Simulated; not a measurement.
## SrHfO3 (model cell, started as cubic perovskite with Hf in the octahedra): following an unstable mode

Wanted: the energy along a soft mode of SrHfO3 (model cell, started as cubic perovskite with Hf in the octahedra) and the structure at the end.

Program: an electronic-structure code. Level of theory: DFT LDA, scalar-relativistic, plane waves, PAW; PAW set soft_1. Results are calculated unless marked as measured.

The structure was built from a prototype and need not be the compound's stable phase.

### 1. The starting structure

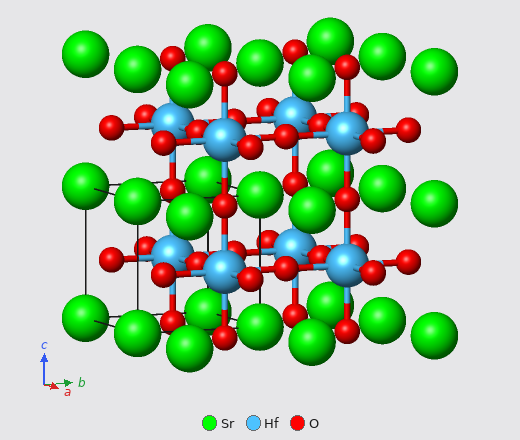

Start, viewed slightly off an axis; strontium green, hafnium blue, oxygen red. 2×2×2 cells are drawn. Some periodic images of atoms are drawn too.

### 2. Phonons on a q mesh

The cell comes from relaxations at this level that are not shown. Stability and thermal properties need the whole zone. Linear response on a 4×4×4 q mesh gives force constants as far as a supercell of that size would, and the tensors from the zone-centre run are typed in so that the long-range dipole term is interpolated apart.

Contents of input.yaml:

```yaml
crystal:
  lattice:
    - [4.0685590772, 0.0, 0.0]
    - [0.0, 4.0685590772, 0.0]
    - [0.0, 0.0, 4.0685590772]
  atoms:
    - { symbol: Sr, position: [0.0, 0.0, 0.0] }
    - { symbol: Hf, position: [0.5, 0.5, 0.5] }
    - { symbol: O, position: [0.5, 0.5, 0.0] }
    - { symbol: O, position: [0.5, 0.0, 0.5] }
    - { symbol: O, position: [0.0, 0.5, 0.5] }
kpoints:
  mp_grid: { grid: [8, 8, 8] }
hamiltonian:
  xc: lda
  pseudopotentials: { kind: paw, paw: { folder: soft_1 }, xc_functional: pbe }
scf:
  occupations: { method: fixed }
output:
  eigenvalues: true
phonons:
  method: dfpt
  qmesh: [4, 4, 4]
  temperatures: { t_max: 1000, t_step: 50 }
  qpath:
    path:
      - [[0.0, 0.0, 0.0], [0.0, 0.5, 0.0], [0.5, 0.5, 0.0], [0.0, 0.0, 0.0], [0.5, 0.5, 0.5], [0.0, 0.5, 0.0]]
      - [[0.5, 0.5, 0.5], [0.5, 0.5, 0.0]]
    npoints: 10
  non_analytic_term:
    high_frequency_dielectric_tensor: [[4.4835, 0.0, 0.0], [0.0, 4.4835, 0.0], [0.0, 0.0, 4.4835]]
    born_effective_charges:
      - { species: Sr, tensor: [[2.5858, 0.0, 0.0], [0.0, 2.5858, 0.0], [0.0, 0.0, 2.5858]] }
      - { species: Hf, tensor: [[5.8021, 0.0, 0.0], [0.0, 5.8021, 0.0], [0.0, 0.0, 5.8021]] }
      - { species: O, tensor: [[-1.8735, 0.0, 0.0], [0.0, -1.8735, 0.0], [0.0, 0.0, -4.641]] }
      - { species: O, tensor: [[-1.8735, 0.0, 0.0], [0.0, -4.641, 0.0], [0.0, 0.0, -1.8735]] }
      - { species: O, tensor: [[-4.641, 0.0, 0.0], [0.0, -1.8735, 0.0], [0.0, 0.0, -1.8735]] }
    source: "zone-centre run at this cell"
```

The run is started by

```console
dft run input.yaml --threads 8 --pin off --max-ram 16384MiB --backend cpu --events-out ev --progress --plain --runs-dir out
```

Numbers of over 12 decimals in the logs are rounded to 6 here.

What it wrote:

```text
Engine: dft, aarch64-unknown-linux-gnu
Pseudopotentials: kind: paw
Pseudopotential: Sr, paw, valence charge 10, recommended cutoff 420 eV (normal), soft_1/Sr.paw
Pseudopotential: Hf, paw, valence charge 26, recommended cutoff 420 eV (normal), soft_1/Hf.paw
Pseudopotential: O, paw, valence charge 6, recommended cutoff 420 eV (normal), soft_1/O.paw
Functional definition: SPW92
  exchange = slater_x
  correlation = pw_c
Crystal: 5 atoms, lattice volume = 67.348 Å³
Basis set: ecut = 420 eV, 1357 PW (Γ), exchange–correlation on 60×60×60 points (8 copies of the dense FFT grid, shifted against one another)
Bands: 33, of which v1, the nominal top of the filled ones, is band 27 counted from 1 (26 counted from 0)
Symmetry: 48 space group operations
k-points: 35 of 512
Non-local potential: Sr, projectors of the file, l = 0: 3, l = 1: 2, l = 2: 2
Non-local potential: Hf, projectors of the file, l = 0: 3, l = 1: 2, l = 2: 2, l = 3: 3
Non-local potential: O, projectors of the file, l = 0: 2, l = 1: 2, l = 2: 1
PAW form: soft (Blöchl's): semilocal exchange-correlation on the pseudo side does not see the compensation charge
PAW frozen core: Sr, regenerated for the run's functional, and the local potential with it (the file was generated under x = pbe(κ = 0.804, μ = 0.219515), c = pbe(β = 0.066725))
PAW frozen core: Hf, regenerated for the run's functional, and the local potential with it (the file was generated under x = pbe(κ = 0.804, μ = 0.219515), c = pbe(β = 0.066725))
PAW frozen core: O, regenerated for the run's functional, and the local potential with it (the file was generated under x = pbe(κ = 0.804, μ = 0.219515), c = pbe(β = 0.066725))
PAW one-centre angular grid: Sr, 110 points (default); XC on 64 Gauss nodes
PAW one-centre angular grid: Hf, 590 points (default); XC on 64 Gauss nodes
PAW one-centre angular grid: O, 110 points (default); XC on 64 Gauss nodes
Initial density: superposition of atomic densities (chi_scale 0.1, normalization cell, long waves kept (reshape's long-wave potential 0.00 eV rms))
Initial wavefunctions: pseudopotential atomic-orbital guess
Functional: x = slater, c = lda
SCF iter   1: F=—  HF=-20598.539665 eV  |F-HF|=—  |Δ(HF+E_count)|=         —  Δρ=9.14e-2  dr2=4.71e0  ethr=3.10e-3  ⟨swp⟩=5.1  Hψ=4337  notcnv=0  defer=106
preconditioner: auto → Resta (q_TF=auto, 2.630 Å⁻¹)  ε∞=4.1  [insulator: Δε(μ)=2.225 eV  Ē_g=18.147 eV  n_scr=18 (ndim 8)  ℏωp=32.0 eV  f_vac=0.000  ε∞_Penn≈4.1]
SCF iter   2: F=—  HF=-20597.411078 eV  |F-HF|=—  |Δ(HF+E_count)|=    1.13e0  Δρ=3.43e-2  dr2=6.86e-1  ethr=3.10e-3  ⟨swp⟩=2.7  Hψ=2581  notcnv=0  defer=104
SCF iter   3: F=—  HF=-20597.215359 eV  |F-HF|=—  |Δ(HF+E_count)|=   1.96e-1  Δρ=1.85e-2  dr2=1.97e-1  ethr=1.27e-3  ⟨swp⟩=2.0  Hψ=1819  notcnv=0  defer=120
SCF iter   4: F=—  HF=-20597.169455 eV  |F-HF|=—  |Δ(HF+E_count)|=   4.59e-2  Δρ=5.68e-3  dr2=1.12e-2  ethr=3.66e-4  ⟨swp⟩=3.1  Hψ=2212  notcnv=0  defer=131
SCF iter   5: F=—  HF=-20597.174250 eV  |F-HF|=—  |Δ(HF+E_count)|=   4.80e-3  Δρ=2.10e-3  dr2=2.60e-3  ethr=2.07e-5  ⟨swp⟩=2.1  Hψ=1987  notcnv=0  defer=132
SCF iter   6: F=—  HF=-20597.173281 eV  |F-HF|=—  |Δ(HF+E_count)|=   9.70e-4  Δρ=3.69e-4  dr2=9.40e-5  ethr=4.81e-6  ⟨swp⟩=2.0  Hψ=2122  notcnv=0  defer=133
SCF iter   7: F=—  HF=-20597.173355 eV  |F-HF|=—  |Δ(HF+E_count)|=   7.46e-5  Δρ=1.34e-4  dr2=1.10e-5  ethr=1.74e-7  ⟨swp⟩=2.0  Hψ=2026  notcnv=0  defer=115
SCF iter   8: F=—  HF=-20597.173364 eV  |F-HF|=—  |Δ(HF+E_count)|=   8.34e-6  Δρ=3.65e-5  dr2=9.19e-7  ethr=2.03e-8  ⟨swp⟩=2.0  Hψ=1828  notcnv=0  defer=92
SCF iter   9: F=—  HF=-20597.173356 eV  |F-HF|=—  |Δ(HF+E_count)|=   7.21e-6  Δρ=6.93e-6  dr2=3.70e-8  ethr=1.70e-9  ⟨swp⟩=2.1  Hψ=1680  notcnv=0  defer=72
SCF iter  10: F=—  HF=-20597.173356 eV  |F-HF|=—  |Δ(HF+E_count)|=   3.38e-9  Δρ=6.98e-7  dr2=2.88e-10  ethr=6.85e-11  ⟨swp⟩=2.1  Hψ=2023  notcnv=0  defer=72
SCF iter  11: F=—  HF=-20597.173356 eV  |F-HF|=—  |Δ(HF+E_count)|=  1.46e-11  Δρ=3.42e-7  dr2=6.31e-11  ethr=1.00e-12  ⟨swp⟩=2.0  Hψ=1981  notcnv=0  defer=72
SCF iter  12: F=-20597.173356 eV  HF=-20597.173356 eV  |F-HF|=1.46e-11  |Δ(HF+E_count)|=  1.46e-11  Δρ=1.05e-7  dr2=6.60e-12  ethr=1.00e-12  ⟨swp⟩=13.4  Hψ=8606  notcnv=0
SCF 1 converged in 12 iterations: F = -20597.173356 eV  dr2 = 6.60e-12
  greatest PAW one-centre occupation: 0.998 electrons in one spin orbital (limit 2), on the Hf atom at site 1 (counted from 0), in its partial waves of l = 3
NSCF: frozen V_eff on 35 k-points
NSCF: frozen V_eff on 125 k-points
DFPT response loops at q = (0, 0, 0) (fractional): preconditioner auto → none (the input reference at scf.mixing.eps_inf says where Resta's filter doesn't serve); β = 0.50; Broyden in place of MSR1
NSCF: frozen V_eff on 400 k-points
DFPT response loops at q = (0, 0, 0.25) (fractional): preconditioner auto → Resta (q_TF=auto, 2.630 Å⁻¹)  ε∞=4.0 (no band partly filled); β = 1.00, the filter's whole step (`scf.mixing.beta` (0.50) is not read by the response loops at its default; to damp them type it under 1.00, their step now; it binds the ground state too); Broyden in place of MSR1
NSCF: frozen V_eff on 250 k-points
DFPT response loops at q = (0, 0, -0.5) (fractional): mixed as the last ones told, above
NSCF: frozen V_eff on 640 k-points
DFPT response loops at q = (0, 0.25, 0.25) (fractional): mixed as the last ones told, above
NSCF: frozen V_eff on 400 k-points
DFPT response loops at q = (0, 0.25, -0.5) (fractional): mixed as the last ones told, above
NSCF: frozen V_eff on 250 k-points
DFPT response loops at q = (0, -0.5, -0.5) (fractional): mixed as the last ones told, above
NSCF: frozen V_eff on 1024 k-points
DFPT response loops at q = (0.25, 0.25, 0.25) (fractional): preconditioner auto → none (the input reference at scf.mixing.eps_inf says where Resta's filter doesn't serve); β = 0.50; Broyden in place of MSR1
NSCF: frozen V_eff on 640 k-points
DFPT response loops at q = (0.25, 0.25, -0.5) (fractional): preconditioner auto → Resta (q_TF=auto, 2.630 Å⁻¹)  ε∞=4.0 (no band partly filled); β = 1.00, the filter's whole step (`scf.mixing.beta` (0.50) is not read by the response loops at its default; to damp them type it under 1.00, their step now; it binds the ground state too); Broyden in place of MSR1
NSCF: frozen V_eff on 400 k-points
DFPT response loops at q = (0.25, -0.5, -0.5) (fractional): mixed as the last ones told, above
NSCF: frozen V_eff on 250 k-points
DFPT response loops at q = (-0.5, -0.5, -0.5) (fractional): preconditioner auto → none (the input reference at scf.mixing.eps_inf says where Resta's filter doesn't serve); β = 0.50; Broyden in place of MSR1
SCF converged after 12 iterations
Free energy (F): -20597.173356 eV
Harris-Foulkes:  -20597.173356 eV  (|F-HF|=1.46e-11)
Internal energy: -20597.173356 eV  (E = F + TS)
E sigma→0 (E₀):  -20597.173356 eV
Fermi energy:    10.490427 eV
--- Per-component energies (eV) ---
  E_band       = -139.595604
  E_kinetic    = 1146.817195
  E_local      = -9450.980066  (includes V_loc(G=0)·N_el)
  E_nonlocal   = 480.030710
  E_hartree    = 4312.921865
  E_xc         = -651.496003
  E_vxc        = -685.144433  (∫ρ·V_xc dr)
  E_paw        = -10508.379013  (= ΣΔE_a)
  E_vpaw       = -256.165073  (= ΣTr[D̂ρ^β])
  E_aug_tail   = 0.002416  (compensation charges beyond the density's cutoff)
  E_ewald      = -5929.132448
  E_core_change = 3.041987  (= ΣΔE_core)
  E_smearing   = -0.000000  (= −TS)
  E_closure    = -0.000000  (closes the sum)
  Σ components = -20597.173356   (vs F -20597.173356, Δ=0.00e0)
--- Band table (eV; the first three rows and the last of 35) ---
  k-point 0: bands = [... 23 lower, 9.4740, 10.3638, 10.3638, 10.3638, 14.1916, 14.1916, 14.1916, 15.2151, ... 2 higher]
  k-point 1: bands = [... 23 lower, 9.3530, 9.8270, 10.3093, 10.3093, 14.2625, 14.6000, 14.6000, 15.5561, ... 2 higher]
  k-point 2: bands = [... 23 lower, 8.9237, 9.0872, 10.2285, 10.2285, 14.4528, 15.5691, 15.5691, 16.1568, ... 2 higher]
  k-point 34: bands = [... 23 lower, 6.8691, 10.4904, 10.4904, 10.4904, 16.7801, 16.7801, 16.7801, 18.9291, ... 2 higher]
--- Phonons (Γ-DFPT): 4 representative perturbations + reference (Σ response iterations 12) ---
  ASR residual: 6.197e-5 → 0.000e0 eV/Å²; symmetrization residual: 1.559e-6 eV/Å²
  ASR residual per site (eV/Å²): 1.02e-5 1.97e-5 6.20e-5 6.20e-5 6.20e-5
  Γ frequencies (cm⁻¹): -68.48 -68.48 -68.48 0.00 0.00 0.00 101.32 101.32 101.32 177.81 177.81 177.81 612.51 612.51 612.51
--- Phonons (arbitrary-q DFPT): 10 irreducible q on the 4×4×4 mesh ---
  q = [0.0000, 0.0000, 0.0000] (star 1, of the zone-centre solve; hermiticity 1.57e-7, symmetrization 2.28e-12): -68.48 -68.48 -68.48 0.00 0.00 0.00 101.32 101.32 101.32 177.81 177.81 177.81 612.51 612.51 612.51
  q = [0.0000, 0.0000, 0.2500] (star 6, 9 solved perturbations in 1560 linear systems a pass and spin channel, the states on 200 of 512 k-point pairs; hermiticity 9.07e-8, symmetrization 1.19e-12): -27.21 -27.21 47.68 47.68 117.25 136.48 144.83 144.83 150.02 199.18 199.18 360.96 609.04 609.04 803.26
  q = [0.0000, 0.0000, -0.5000] (star 3, 9 solved perturbations in 975 linear systems a pass and spin channel, the states on 125 of 512 k-point pairs; hermiticity 1.00e-7, symmetrization 1.68e-12): 47.01 47.01 60.35 60.35 147.74 149.85 149.85 161.42 183.11 239.22 239.22 373.01 605.29 605.29 824.87
  q = [0.0000, 0.2500, 0.2500] (star 12, 9 solved perturbations in 2460 linear systems a pass and spin channel, the states on 320 of 512 k-point pairs; hermiticity 1.04e-7, symmetrization 3.55e-14): -77.50 -7.33 37.71 84.33 89.57 130.42 144.00 188.88 203.38 237.53 249.99 371.80 605.64 652.12 824.26
  q = [0.0000, 0.2500, -0.5000] (star 12, 15 solved perturbations on 200 of 512 k-point pairs; hermiticity 1.25e-7, symmetrization 1.38e-14): -101.74 37.57 55.42 57.44 97.24 136.43 174.02 197.09 240.01 258.07 287.04 381.69 601.97 659.50 844.62
  q = [0.0000, -0.5000, -0.5000] (star 3, 9 solved perturbations in 975 linear systems a pass and spin channel, the states on 125 of 512 k-point pairs; hermiticity 1.09e-7, symmetrization 5.01e-14): -174.05 -33.65 -33.65 65.95 104.63 169.22 169.22 240.90 240.90 302.77 302.77 390.53 598.37 679.32 864.98
  q = [0.2500, 0.2500, 0.2500] (star 8, 4 solved perturbations in 1376 linear systems a pass and spin channel, the states on 512 of 512 k-point pairs; hermiticity 9.00e-8, symmetrization 7.20e-13): -93.62 -57.03 -57.03 64.11 64.11 79.14 183.50 193.50 193.50 298.93 298.93 372.64 648.04 648.04 842.89
  q = [0.2500, 0.2500, -0.5000] (star 12, 9 solved perturbations in 2460 linear systems a pass and spin channel, the states on 320 of 512 k-point pairs; hermiticity 1.69e-7, symmetrization 1.17e-12): -123.68 -82.08 -53.32 59.34 60.32 81.45 186.31 188.08 243.35 315.17 328.71 377.75 643.92 661.35 861.24
  q = [0.2500, -0.5000, -0.5000] (star 6, 9 solved perturbations in 1560 linear systems a pass and spin channel, the states on 200 of 512 k-point pairs; hermiticity 1.11e-7, symmetrization 2.92e-13): -180.52 -108.23 -108.23 68.82 68.82 69.40 181.54 241.22 241.22 344.10 344.10 379.67 646.77 674.51 878.36
  q = [-0.5000, -0.5000, -0.5000] (star 1, 4 solved perturbations in 350 linear systems a pass and spin channel, the states on 125 of 512 k-point pairs; hermiticity 1.51e-7, symmetrization 5.26e-12): -186.91 -186.91 -186.91 70.09 70.09 70.09 236.15 236.15 236.15 368.26 368.26 368.26 669.63 669.63 892.55
  sum rule: each row above includes the acoustic sum rule's correction from the zone centre's row sums; it moved no ω² by more than (1.03 cm⁻¹)²
  mesh force constants: q→R imaginary residual 1.23e-18; ASR residual 6.197e-5 → 0.000e0 eV/Å²; symmetrization residual 4.619e-14 eV/Å²
  interpolated dispersion: 63 rows × 15 modes
  density of states and harmonic sums: on the 16×16×16 q-mesh, interpolated from the force constants of a 4×4×4 supercell (with the dipole–dipole term of supplied tensors)
  largest difference from the sums on the solved wave vectors: F 8.15e-2 eV, S 1.10e-4 and C_V 2.80e-5 eV/K
  zero-point energy: 0.243923 eV/cell   skipped modes (ω ≤ 0): 328, of them read as no rigid motion or as one in doubt: 325 (1.923e0 modes/cell left out, lowest -186.91 cm⁻¹)   left out of the sums: 1.28e-1 of the cell's modes: C_V's classical limit lies that fraction below 3 k_B per atom; for a crystal, a wire or a layer, F and S can be off by more, and a phonons.interpolated_qmesh denser along its periods is the remedy for the sampling
```

Wall time 8.7 min (8 threads of Arm Neoverse V2, shared host); peak memory 2.8 GiB.

The column dr2 measures how far the density is from self-consistency, as an energy; F and HF (Harris–Foulkes) agree once it is small.

This step gave:

| Item | Value |
| --- | --- |
| gap on the k-mesh | 3.701 eV |
| volume per atom | 13.47 Å³ |
| sum-rule residual before enforcement | 6.20e-5 eV/Å² |
| lowest frequency on the path | -186.9 cm⁻¹ |
| point group | m-3m |
| highest frequency on the path or at a solved wavevector | 892.5 cm⁻¹ |
| highest optical mode at the zone centre (no LO-TO term) | 612.5 cm⁻¹ |
| lowest optical zone-centre mode | -68.48 cm⁻¹ |
| lowest mode on the q mesh (acoustic modes at Γ apart) | -186.9 cm⁻¹ |

Frequencies (cm⁻¹) solved at each irreducible wavevector; negative means imaginary. Frequencies by wavevector, by row:

```
q in reciprocal lattice units  star  mode 1  mode 2  mode 3  mode 4  mode 13  mode 14  mode 15
                        0 0 0     1   -68.5   -68.5   -68.5       0    612.5    612.5    612.5
                     0 0 0.25     6   -27.2   -27.2    47.7    47.7      609      609    803.3
                     0 0 -0.5     3      47      47    60.4    60.4    605.3    605.3    824.9
                  0 0.25 0.25    12   -77.5    -7.3    37.7    84.3    605.6    652.1    824.3
                  0 0.25 -0.5    12  -101.7    37.6    55.4    57.4      602    659.5    844.6
                  0 -0.5 -0.5     3  -174.1   -33.6   -33.6      66    598.4    679.3      865
               0.25 0.25 0.25     8   -93.6     -57     -57    64.1      648      648    842.9
               0.25 0.25 -0.5    12  -123.7   -82.1   -53.3    59.3    643.9    661.4    861.2
               0.25 -0.5 -0.5     6  -180.5  -108.2  -108.2    68.8    646.8    674.5    878.4
               -0.5 -0.5 -0.5     1  -186.9  -186.9  -186.9    70.1    669.6    669.6    892.5
```

Interpolated from a 4×4×4 q mesh, with the LO-TO term (at Γ the limit along the path; where Γ stands inside the path, tables give the limit on arrival). Phonon branches along the path, in cm⁻¹:

| point | branch 1 | branch 2 | branch 3 | branch 4 | branch 12 | branch 13 | branch 14 | branch 15 |
| --- | --- | --- | --- | --- | --- | --- | --- | --- |
| Γ | -68 | -68 | 0 | 0 | 348 | 612 | 612 | 776 |
| X | 47 | 47 | 60 | 60 | 373 | 605 | 605 | 825 |
| M | -174 | -34 | -34 | 66 | 390 | 598 | 679 | 865 |
| Γ | -68 | -68 | 0 | 0 | 348 | 612 | 612 | 776 |
| R | -187 | -187 | -187 | 70 | 368 | 670 | 670 | 892 |
| X | 47 | 47 | 60 | 60 | 373 | 605 | 605 | 825 |
| jump to R | -187 | -187 | -187 | 70 | 368 | 670 | 670 | 892 |
| M | -174 | -34 | -34 | 66 | 390 | 598 | 679 | 865 |

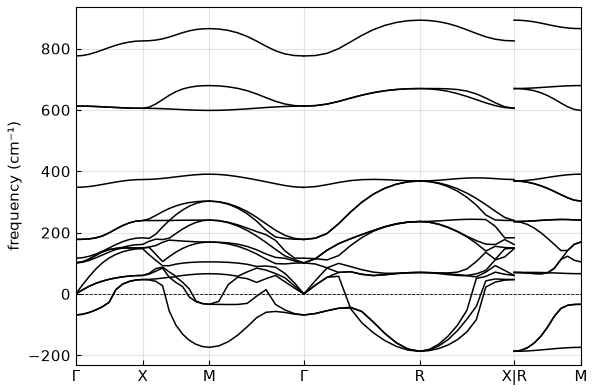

Phonon branches along the path.

Symmetry leaves 10 wavevectors to solve. The lowest mode among them, the acoustic zeros apart, lies at q = (-0.5, -0.5, -0.5) and is imaginary, 186.9i cm⁻¹, so the energy falls along it.

### 3. The mode frozen in, largest atomic shift 0 Å

The mode followed lies at q = (-0.5, -0.5, -0.5) with frequency 186.9i cm⁻¹ and is 3-fold degenerate, the softest among the wavevectors solved. At small amplitude the distorted cell has space group no. 74 by a symmetry search on the positions. The undistorted cell that holds it gives the zero of energy on the same k mesh.

System of this step: SrHfO3 (model cell, started as cubic perovskite with Hf in the octahedra). Symmetry: Pm-3m, No. 221, cubic system. The conventional cell has a = 4.069 Å, b = 4.069 Å, c = 4.069 Å, α = 90.00°, β = 90.00°, γ = 90.00°. Nearest to Sr lie 12 O at 2.88 Å. Nearest to Hf lie 6 O at 2.03 Å. O has 2 Hf at 2.03 Å and 4 Sr at 2.88 Å nearest. Farther neighbours and most contacts between anions are not listed.

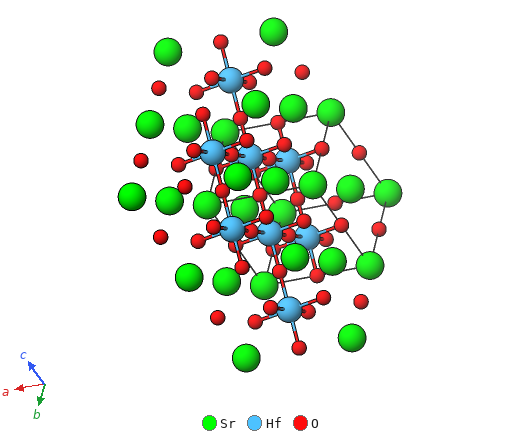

The cell of this step (strontium green, hafnium blue, oxygen red). 1×2×2 cells are drawn. Some periodic images of atoms are drawn too.

Contents of input.yaml:

```yaml
crystal:
  lattice:
    - [4.0685590772, 4.0685590772, 0.0]
    - [4.0685590772, 0.0, 4.0685590772]
    - [4.0685590772, 0.0, -4.0685590772]
  atoms:
    - { symbol: Sr, position: [0.0, 0.0, 0.0] }
    - { symbol: Sr, position: [0.0, 0.5, 0.5] }
    - { symbol: Hf, position: [0.5, 0.25, 0.75] }
    - { symbol: Hf, position: [0.5, 0.75, 0.25] }
    - { symbol: O, position: [0.5, 0.0, 0.0] }
    - { symbol: O, position: [0.5, 0.5, 0.5] }
    - { symbol: O, position: [0.0, 0.5, 0.0] }
    - { symbol: O, position: [0.0, 0.0, 0.5] }
    - { symbol: O, position: [0.5, 0.0, 0.5] }
    - { symbol: O, position: [0.5, 0.5, 0.0] }
kpoints:
  mp_grid: { grid: [6, 6, 6] }
hamiltonian:
  xc: lda
  pseudopotentials: { kind: paw, paw: { folder: soft_1 }, xc_functional: pbe }
scf:
  occupations: { method: gaussian, width: 0.02 }
output:
  forces: true
  stress: true
  eigenvalues: true
```

What it wrote:

```text
[...]
Crystal: 10 atoms, lattice volume = 134.695 Å³
Basis set: ecut = 420 eV, 2685 PW (Γ)
Bands: 65, of which v1, the nominal top of the filled ones, is band 54 counted from 1 (53 counted from 0)
Symmetry: 96 space group operations
[...]
k-points: 16 of 216
[...]
k-point 0: bands = [... 50 lower, 10.3638, 10.4904, 10.4904, 10.4904, 14.1915, 14.1915, 14.1915, 15.2151, ... 5 higher]
  k-point 1: bands = [... 50 lower, 10.1244, 10.3167, 10.3167, 10.4141, 14.5527, 14.5698, 14.5698, 15.6714, ... 5 higher]
  k-point 2: bands = [... 50 lower, 9.7161, 9.9510, 9.9510, 10.2132, 15.3065, 15.3065, 15.4961, 16.5582, ... 5 higher]
  k-point 15: bands = [... 50 lower, 9.5338, 9.7885, 9.9933, 10.2125, 15.4113, 16.5868, 16.9101, 17.1362, ... 5 higher]
[key lines of the parts left out:]
SCF converged after 9 iterations
Free energy (F): -41194.346329 eV
Fermi energy:    12.340956 eV
P = ⅓ Tr σ = -0.0018 GPa (-0.018 kbar)
```

Elapsed: 1.7 s, on 8 threads; peak memory 0.69 GiB; 11 s of CPU time.

This step gave:

```
pressure                         : -0.001764 GPa
energy from the undistorted cell : 0 meV/atom
```

At this level the gap is 3.70 eV on the k-mesh of the self-consistent run, which can miss the band edges.

(Continued in part 2 of 3.)

[Logs are printed without paths, hosts, clocks, repeated set-up lines and the standing remarks that a program may print on its own settings, such as how far it seeks lower states.]

[Hosts, paths, dates, database ids (printed as entryN), source tags and the programs' standing remarks are cut or masked in the printed files.]
